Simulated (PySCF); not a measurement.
# C5H7PSe: a tour of settings

Which settings matter for C5H7PSe (`C=CCP1(=[Se])C=C1`)?

The runs use PySCF 2.14.0, with density-fitted response routines of our own; the level of theory stands in each step. All values are computed, except where a source is named. Atoms are numbered from 0 throughout.

**1. The starting structure**

14 atoms, charge 0, multiplicity 1; geometry from: GFN2-xTB.

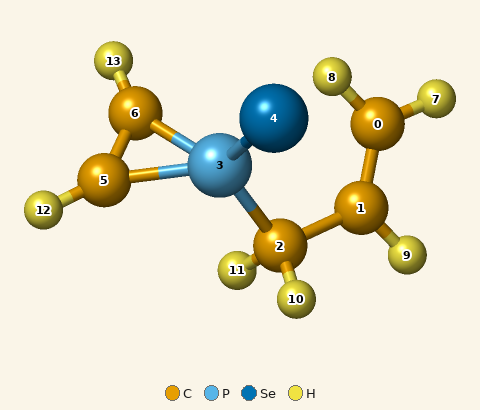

The starting geometry (carbon amber, phosphorus blue, selenium blue, hydrogen yellow), atoms numbered.

**2. NMR shieldings: PBE0/pcSseg-1**

The job: settings as JSON, then the geometry in Å.

```
{"job": {"kind": "nmr", "xc": "PBE0", "basis": "pcSseg-1"}, "charge": 0, "multiplicity": 1}
C      2.021603     0.322417    -0.255135
C      1.685502    -0.452825     0.755936
C      0.281656    -0.655049     1.228213
P     -0.867279     0.630527     0.558239
Se    -0.652251     2.624306     1.149674
C     -2.453016    -0.146563     0.148153
C     -1.705261     0.049690    -0.936249
H      3.041919     0.441954    -0.575035
H      1.275458     0.885103    -0.800598
H      2.436498    -1.004717     1.307539
H      0.234233    -0.569692     2.320035
H     -0.095849    -1.642149     0.944895
H     -3.441763    -0.461072     0.415843
H     -1.762128    -0.022405    -2.003652
```

Method: GIAO PBE0/pcSseg-1 NMR shielding, non-relativistic, gas phase.

On the command line:

```bash
> OMP_NUM_THREADS=1 python probes_run.py task.json out
```

The driver reads the jobs from task.json and runs them one after another.

Log:

```text
coarse grid: 56952 points
cycle   1  E = -2936.5596986981  dE =  9.241e-02  |g| = 7.265e-01  |ddm| = 3.775e+00
cycle   2  E = -2936.5447436181  dE =  1.496e-02  |g| = 5.144e-01  |ddm| = 1.494e+00
cycle   3  E = -2936.5959645989  dE = -5.122e-02  |g| = 2.789e-01  |ddm| = 1.272e+00
cycle   4  E = -2936.6180877762  dE = -2.212e-02  |g| = 4.894e-02  |ddm| = 4.805e-01
cycle   5  E = -2936.6184928295  dE = -4.051e-04  |g| = 1.477e-02  |ddm| = 6.395e-02
cycle   6  E = -2936.6185533948  dE = -6.057e-05  |g| = 3.998e-03  |ddm| = 2.146e-02
cycle   7  E = -2936.6185565796  dE = -3.185e-06  |g| = 1.770e-03  |ddm| = 5.136e-03
final grid: 118648 points
cycle   8  E = -2936.6186026830  dE =  1.563e-06  |g| = 3.013e-03  |ddm| = 6.220e-03
cycle   9  E = -2936.6185974972  dE =  5.186e-06  |g| = 5.335e-03  |ddm| = 1.034e-02
cycle  10  E = -2936.6186052053  dE = -7.708e-06  |g| = 3.269e-04  |ddm| = 6.439e-03
cycle  11  E = -2936.6186052323  dE = -2.701e-08  |g| = 7.397e-05  |ddm| = 3.391e-04
cycle  12  E = -2936.6186052335  dE = -1.189e-09  |g| = 1.327e-05  |ddm| = 7.315e-05
cycle  13  E = -2936.6186052335  dE = -3.638e-11  |g| = 2.086e-06  |ddm| = 1.923e-05
converged SCF energy = -2936.6186052335

GIAO shielding tensors (ppm)
atom      isotropic    diamagn.    paramagn.     s11        s22        s33       span
  0 C       56.027     256.271    -200.244    -56.205     63.104    161.182    217.388
  1 C       53.029     254.596    -201.566    -67.092     64.033    162.146    229.238
  2 C      130.779     254.397    -123.618     98.546    127.537    166.255     67.709
  3 P      421.106     961.917    -540.811    185.624    225.447    852.249    666.625
  4 Se    2067.066    2999.215    -932.149   1454.625   2064.656   2681.918   1227.293
  5 C       20.980     265.299    -244.320   -121.347      3.949    180.337    301.683
  6 C       20.371     258.602    -238.231   -115.893      4.988    172.017    287.911
  7 H       25.780      28.638      -2.858     23.620     25.155     28.566      4.945
  8 H       25.081      32.005      -6.924     21.355     23.952     29.936      8.581
  9 H       25.662      29.066      -3.404     23.204     26.581     27.200      3.996
 10 H       28.055      29.382      -1.327     24.583     27.678     31.905      7.322
 11 H       29.276      31.274      -1.997     24.740     27.833     35.256     10.516
 12 H       22.101      32.432     -10.331     18.303     23.299     24.699      6.396
 13 H       22.156      32.059      -9.903     18.551     23.636     24.282      5.730
```

Run time: 27 s. Hardware: 1 thread of Intel Xeon Platinum 8488C, shared host; peak memory 0.9 GiB.

Shifts follow as δ = σ(reference) − σ, with reference shieldings (ppm) from runs at the same level and on the same kind of geometry: ¹H TMS 31.72, ¹³C TMS 186.9, ³¹P H3PO4 318.4, ⁷⁷Se Me2Se 1758. The references are single molecules in the gas phase, so shifts against H2O, NH3, PH3, H3PO4 or CFCl3 are not on the usual liquid scales and can be off by tens of ppm. Atoms listed in one row are averaged.

```csv
atoms,environment,σ (ppm),δ (ppm)
"C5, C6",alkene CH,20.7,166.2
C1,alkene CH,53.0,133.9
C0,terminal =CH2 carbon,56.0,130.9
C2,allylic sp3 CH2 bonded to P,130.8,56.1
"H12, H13",hydrogen on an alkene CH,22.13,9.59
H8,hydrogen on a terminal =CH2 carbon,25.08,6.64
H9,hydrogen on an alkene CH,25.66,6.06
H7,hydrogen on a terminal =CH2 carbon,25.78,5.94
"H10, H11",hydrogen on an allylic sp3 CH2 bonded to P,28.67,3.05
P3,"phosphorus bonded to 3 C, Se, in a 3-membered ring",421.1,-102.7
Se4,selenium bonded to P,2067,-309
```

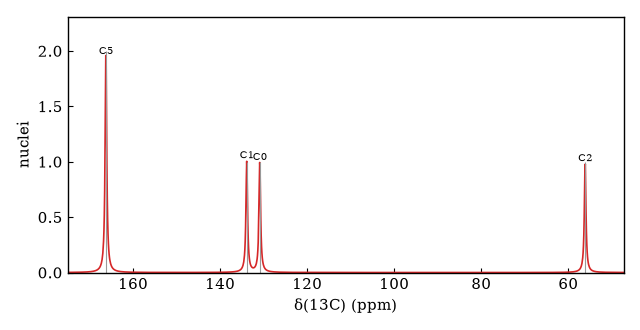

¹³C lines at the computed shifts, without couplings. Lines are broadened to a width of 0.44 ppm (Lorentzian).

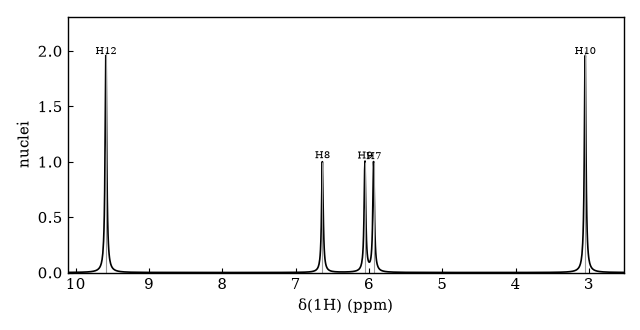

¹H lines at the computed shifts, without couplings. Lines are broadened to a width of 0.03 ppm (Lorentzian).

Charges from the same density, by scheme (e):

```csv
atoms,Mulliken,IAO,Hirshfeld,ESP fit
C0,-0.14,-0.31,-0.10,-0.39
C1,-0.23,-0.14,-0.04,-0.18
C2,-0.31,-0.47,-0.10,0.05
P3,0.45,0.93,0.28,-0.02
Se4,-0.37,-0.51,-0.30,-0.24
"C5, C6",-0.19,-0.34,-0.07,-0.16
```

Mulliken charges:

C0 -0.14; C1 -0.23; C2 -0.31; P3 0.45; Se4 -0.37; C5 -0.20; C6 -0.18; H7 0.12; H8 0.15; H9 0.11; H10 0.18; H11 0.17; H12 0.12; H13 0.12

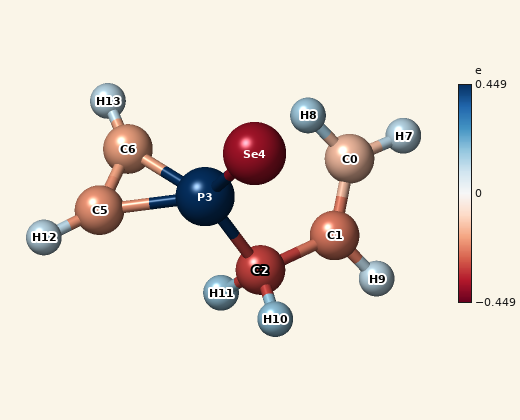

Mulliken charges, as colours on the atoms.

Mayer bond orders: C0–C1 2.00, C1–C2 1.03, C2–P3 0.89, P3–Se4 1.56, P3–C5 0.90, C5–C6 1.61, C6–P3 0.89.

Ring of atoms P3, C5, C6: NICS(0) -16.6, NICS(1) -6.7, NICS(1)zz -11.1 ppm (means of both faces).

In rings of three or four atoms NICS is ruled by the nearby σ bonds, so it says little on aromaticity.

**3. TDDFT and polarisability: PBE0/def2-SVPD**

Same as in step 2 but for these lines:

```diff
@@ -1,2 +1,2 @@
-{"job": {"kind": "nmr", "xc": "PBE0", "basis": "pcSseg-1"}, "charge": 0, "multiplicity": 1}
+{"job": {"kind": "uv", "xc": "PBE0", "basis": "def2-SVPD", "nstates": 6, "ntriplets": 2}, "charge": 0, "multiplicity": 1}
 C      2.021603     0.322417    -0.255135
```

Method: TDDFT PBE0/def2-SVPD, vertical, gas phase, core orbitals frozen in the response.

Log:

```text
coarse grid: 56952 points
cycle   1  E = -2936.3343376062  dE =  1.606e-01  |g| = 4.036e-01  |ddm| = 6.483e+00
cycle   2  E = -2936.2974952265  dE =  3.684e-02  |g| = 5.203e-01  |ddm| = 1.849e+00
cycle   3  E = -2936.3834443928  dE = -8.595e-02  |g| = 1.446e-01  |ddm| = 1.150e+00
cycle   4  E = -2936.3888226970  dE = -5.378e-03  |g| = 2.609e-02  |ddm| = 2.836e-01
cycle   5  E = -2936.3890048066  dE = -1.821e-04  |g| = 9.329e-03  |ddm| = 6.488e-02
cycle   6  E = -2936.3890306856  dE = -2.588e-05  |g| = 2.947e-03  |ddm| = 2.202e-02
cycle   7  E = -2936.3890328735  dE = -2.188e-06  |g| = 6.464e-04  |ddm| = 5.675e-03
final grid: 118648 points
cycle   8  E = -2936.3890552321  dE =  1.551e-07  |g| = 1.126e-03  |ddm| = 1.234e-02
cycle   9  E = -2936.3890545041  dE =  7.280e-07  |g| = 1.981e-03  |ddm| = 4.873e-03
cycle  10  E = -2936.3890555883  dE = -1.084e-06  |g| = 8.707e-05  |ddm| = 2.975e-03
cycle  11  E = -2936.3890555904  dE = -2.130e-09  |g| = 2.150e-05  |ddm| = 1.544e-04
cycle  12  E = -2936.3890555905  dE = -1.078e-10  |g| = 7.484e-06  |ddm| = 5.113e-05
converged SCF energy = -2936.3890555905

Static polarisability (au): isotropic 110.711, principal 96.942 111.033 124.157

Singlet excitations
state   eV       nm        f      main configurations
  1   3.8436    322.6   0.00658   H->L 0.96
  2   4.0236    308.1   0.00022   H-1->L 0.98
  3   4.4052    281.4   0.01133   H->L+1 0.89
  4   4.5586    272.0   0.00878   H-1->L+1 0.83, H-1->L+2 0.11
  5   4.8389    256.2   0.00541   H-1->L+2 0.67, H-1->L+3 0.17, H-1->L+1 0.09
  6   5.0005    247.9   0.05342   H->L+2 0.86

Triplet excitations (Tamm-Dancoff, eV): 3.5070 3.8298
```

It took 34 s on 1 thread of Intel Xeon Platinum 8488C, shared host; peak memory 0.95 GiB.

The orbitals next to the gap, with their largest atomic shares:

```csv
orbital,eV,atoms
HOMO−3,-8.58,"C6 23 %, C5 23 %, Se4 19 %"
HOMO−2,-7.96,"C0 38 %, C1 36 %, C2 8 %"
HOMO−1,-6.20,"Se4 77 %, P3 14 %"
HOMO,-6.06,"Se4 70 %, P3 15 %, C5 6 %"
LUMO,-1.07,"C5 39 %, C6 38 %, H12 6 %"
LUMO+1,-0.32,"Se4 30 %, P3 16 %, C0 11 %"
LUMO+2,-0.12,"P3 19 %, C0 16 %, C1 14 %"
```

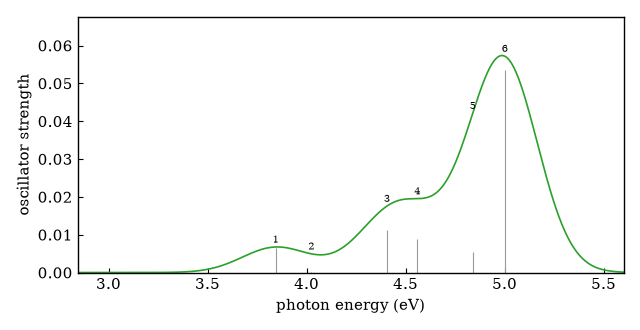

Absorption spectrum from the 6 singlet states computed; above the last one it falls off for lack of states. Lines are broadened to a width of 0.40 eV (Gaussian).

Further results of this job:

```csv
property,computed
dipole moment (D),4.61
polarisability (Å³),16.41
HOMO–LUMO gap (eV),4.99
−ε(HOMO) (eV),6.06
```

**4. J couplings: PBE0/cc-pVDZ**

Same as in step 3 but for these lines:

```diff
@@ -1,2 +1,2 @@
-{"job": {"kind": "uv", "xc": "PBE0", "basis": "def2-SVPD", "nstates": 6, "ntriplets": 2}, "charge": 0, "multiplicity": 1}
+{"job": {"kind": "j", "xc": "PBE0", "basis": "cc-pVDZ", "scf": {"damp": 0.9, "max_cycle": 80}}, "charge": 0, "multiplicity": 1}
 C      2.021603     0.322417    -0.255135
```

With the program's defaults for keys left out, this is: PBE0/cc-pVDZ indirect spin-spin coupling, non-relativistic, gas phase.

Log:

```text
damping 0.90 in the first 6 cycles
final grid: 118648 points
cycle   1  E = -2936.8345228188  dE =  2.895e-01  |g| = 4.108e-01  |ddm| = 7.074e+00
cycle   2  E = -2936.8558822012  dE = -2.136e-02  |g| = 3.265e-01  |ddm| = 2.288e-01
cycle   3  E = -2936.8690469975  dE = -1.316e-02  |g| = 2.614e-01  |ddm| = 1.782e-01
cycle   4  E = -2936.8772378525  dE = -8.191e-03  |g| = 2.111e-01  |ddm| = 1.394e-01
cycle   5  E = -2936.8823994769  dE = -5.162e-03  |g| = 1.720e-01  |ddm| = 1.097e-01
cycle   6  E = -2936.8830221852  dE = -6.227e-04  |g| = 1.709e-01  |ddm| = 8.513e-01
cycle   7  E = -2936.8746939935  dE =  8.328e-03  |g| = 2.321e-01  |ddm| = 9.229e-01
cycle   8  E = -2936.8922579017  dE = -1.756e-02  |g| = 3.729e-02  |ddm| = 5.539e-01
cycle   9  E = -2936.8926666716  dE = -4.088e-04  |g| = 4.996e-03  |ddm| = 7.401e-02
cycle  10  E = -2936.8926731761  dE = -6.505e-06  |g| = 2.469e-03  |ddm| = 1.221e-02
cycle  11  E = -2936.8926747360  dE = -1.560e-06  |g| = 6.377e-04  |ddm| = 4.559e-03
cycle  12  E = -2936.8926748539  dE = -1.179e-07  |g| = 2.064e-04  |ddm| = 1.548e-03
cycle  13  E = -2936.8926748649  dE = -1.101e-08  |g| = 4.651e-05  |ddm| = 4.280e-04
cycle  14  E = -2936.8926748654  dE = -4.843e-10  |g| = 1.790e-05  |ddm| = 8.893e-05
converged SCF energy = -2936.8926748654

Indirect spin-spin couplings (Hz)
  i      j    bonds     total        FC       PSO       DSO        SD
  0 C    1 C    1     88.020    96.818    -8.978     0.180         -
  0 C    2 C    2     -1.485    -1.166    -0.310    -0.009         -
  0 C    3 P    3     23.610    23.637    -0.042     0.116    -0.102
  0 C    7 H    1    156.451   155.726     0.016     0.709         -
  0 C    8 H    1    153.313   152.361     0.046     0.905         -
  0 C    9 H    2     -2.566    -0.830    -1.248    -0.488         -
  0 C   10 H    3      7.296     7.486     0.179    -0.369         -
  0 C   11 H    3      7.339     7.518     0.088    -0.268         -
  0 C   12 H    5      0.192     0.338     0.130    -0.276         -
  1 C    2 C    1     59.158    60.058    -1.159     0.259         -
  1 C    3 P    2     -5.731    -5.486    -0.208     0.109    -0.146
  1 C    5 C    3      3.124     3.163     0.021    -0.060         -
  1 C    6 C    3      0.293     0.364    -0.058    -0.013         -
  1 C    7 H    2     -2.381    -0.605    -1.297    -0.479         -
  1 C    8 H    2     -2.889    -1.147    -1.418    -0.324         -
  1 C    9 H    1    153.487   152.564     0.002     0.920         -
  1 C   10 H    2     -6.867    -6.912     0.034     0.011         -
  1 C   11 H    2     -7.210    -7.317     0.124    -0.017         -
  1 C   12 H    4      0.449     0.580     0.140    -0.271         -
  1 C   13 H    4      0.630     0.706     0.053    -0.129         -
  2 C    3 P    1     62.077    61.627    -3.413     0.365     3.498
  2 C    5 C    2      2.332     2.561    -0.233     0.005         -
  2 C    6 C    2      1.860     2.099    -0.234    -0.005         -
  2 C    7 H    3      9.453     9.618     0.245    -0.409         -
  2 C    8 H    3      5.997     5.944    -0.090     0.143         -
  2 C    9 H    2      5.142     5.176     0.095    -0.129         -
  2 C   10 H    1    142.411   140.725     0.623     1.063         -
  2 C   11 H    1    147.180   145.552     0.569     1.058         -
  2 C   12 H    3     -1.138    -1.019     0.074    -0.192         -
  2 C   13 H    3     -1.260    -1.111     0.074    -0.223         -
  3 P    5 C    1     21.181    25.191    -2.032     0.294    -2.272
  3 P    6 C    1     11.422    15.642    -2.134     0.299    -2.385
  3 P    7 H    4     -1.390    -1.274     0.277    -0.269    -0.124
  3 P    8 H    4     -4.076    -4.499    -0.376     1.085    -0.287
  3 P    9 H    3     31.136    30.968     0.423    -0.363     0.108
  3 P   10 H    2    -11.754   -12.105    -0.223     0.352     0.221
  3 P   11 H    2    -13.062   -13.406     0.022     0.244     0.078
  3 P   12 H    2     14.512    12.948     0.223    -0.489     1.831
  3 P   13 H    2     16.344    14.803     0.193    -0.472     1.819
  5 C    6 C    1     38.925    47.651    -8.936     0.210         -
  5 C    7 H    5     -0.232    -0.061     0.135    -0.305         -
  5 C    8 H    5     -0.254    -0.010    -0.059    -0.185         -
  5 C    9 H    4      0.741     0.879     0.149    -0.287         -
  5 C   10 H    3      0.494     0.573     0.035    -0.114         -
  5 C   11 H    3      0.385     0.181    -0.037     0.241         -
  5 C   12 H    1    192.006   192.803    -1.666     0.869         -
  5 C   13 H    2     -8.300    -6.798    -0.859    -0.643         -
  6 C    8 H    5      0.470     0.308    -0.230     0.392         -
  6 C   10 H    3      4.932     5.281     0.049    -0.399         -
  6 C   11 H    3      0.003    -0.204     0.042     0.165         -
  6 C   12 H    2     -8.000    -6.482    -0.880    -0.638         -
  6 C   13 H    1    191.361   192.090    -1.612     0.882         -
  7 H    8 H    2     -2.383    -2.019     2.507    -2.872         -
  7 H    9 H    3      7.021     7.353     0.278    -0.610         -
  7 H   10 H    4     -1.763    -1.351     1.116    -1.528         -
  7 H   11 H    4     -3.623    -3.195     1.054    -1.482         -
  7 H   12 H    6     -0.353     0.114     0.648    -1.115         -
  8 H    9 H    3     11.676    12.954     1.658    -2.936         -
  8 H   10 H    4     -2.182    -1.879     0.958    -1.261         -
  8 H   11 H    4     -3.112    -3.050     0.582    -0.644         -
  8 H   12 H    6     -0.551     0.001     0.512    -1.064         -
  8 H   13 H    6      0.482    -0.013    -0.456     0.951         -
  9 H   10 H    3      4.409     4.026     0.342     0.040         -
  9 H   11 H    3      2.465     2.438     0.737    -0.710         -
  9 H   12 H    5     -0.530    -0.147     0.649    -1.032         -
  9 H   13 H    5     -0.449    -0.114     0.647    -0.981         -
 10 H   11 H    2    -14.573   -14.773     1.828    -1.629         -
 10 H   12 H    4      0.536     0.717     0.449    -0.630         -
 10 H   13 H    4      0.396     1.102     0.923    -1.629         -
 12 H   13 H    3      1.539     2.233     1.148    -1.842         -
```

Wall time 36 s (1 thread of Intel Xeon Platinum 8488C, shared host); peak memory 0.81 GiB.

Despite heavy damping, the SCF converged in 14 cycles.

This basis has no tight s functions, so the Fermi-contact terms are rough.

Couplings of 1 Hz or more over one to four bonds, nine at most for each number, with means over like pairs (isotopes 13C, 1H, 31P):

```csv
pair,bonds,J (Hz),Fermi contact (Hz),dihedral (°)
C5–H12,1,191.7,192.4,–
C0–H7,1,156.5,155.7,–
C1–H9,1,153.5,152.6,–
C0–H8,1,153.3,152.4,–
C2–H10,1,144.8,143.1,–
C0–C1,1,88.0,96.8,–
C2–P3,1,62.1,61.6,–
C1–C2,1,59.2,60.1,–
C5–C6,1,38.9,47.7,–
P3–H12,2,15.4,13.9,–
H10–H11,2,-14.6,-14.8,–
P3–H10,2,-12.4,-12.8,–
C5–H13,2,-8.2,-6.6,–
C1–H10,2,-7.0,-7.1,–
C1–P3,2,-5.7,-5.5,–
C2–H9,2,5.1,5.2,–
C1–H8,2,-2.9,-1.1,–
C0–H9,2,-2.6,-0.8,–
P3–H9,3,31.1,31.0,165
C0–P3,3,23.6,23.6,-16
H8–H9,3,11.7,13.0,-179
C2–H7,3,9.5,9.6,-180
C0–H10,3,7.3,7.5,–
H7–H9,3,7.0,7.4,0
C2–H8,3,6.0,5.9,1
H9–H10,3,3.4,3.2,–
C5–H11,3,2.7,2.7,–
P3–H8,4,-4.1,-4.5,–
H7–H10,4,-2.7,-2.3,–
H8–H10,4,-2.6,-2.5,–
P3–H7,4,-1.4,-1.3,–
```

Means hide unlike values in this fixed geometry: C5–H11 from 0.4 to 4.9 Hz. They hold only if the pairs exchange fast.

The spin-dipole term was solved for some atoms only; pairs without it lack that part.

The response was solved for the nuclei of C, H, P alone, so couplings that need other nuclei can be missing.

Shifts (PBE0/pcSseg-1, unscaled) and these couplings together give the proton spectrum at 600 MHz below.

¹H NMR δ 9.59 (d, J = 15.4 Hz, 2H), 6.64 (ddq, J = 11.7, 4.1, 2.6 Hz, 1H), 6.06 (m, 1H), 5.94 (dqd, J = 7.0, 2.6, 1.4 Hz, 1H), 3.05 (ddt, J = 12.4, 3.4, 2.7 Hz, 2H). The letters are first-order; like nuclei with unlike couplings give more lines.

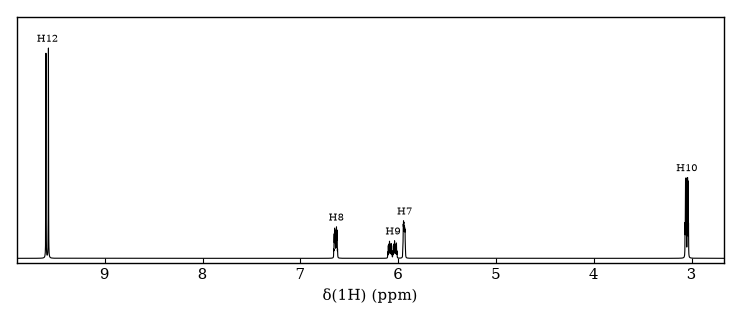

Simulated proton spectrum at 600 MHz, by exact diagonalisation of each spin system; lines 1.2 Hz wide, exchangeable protons uncoupled.

(Part 1 of 2 ends here.)
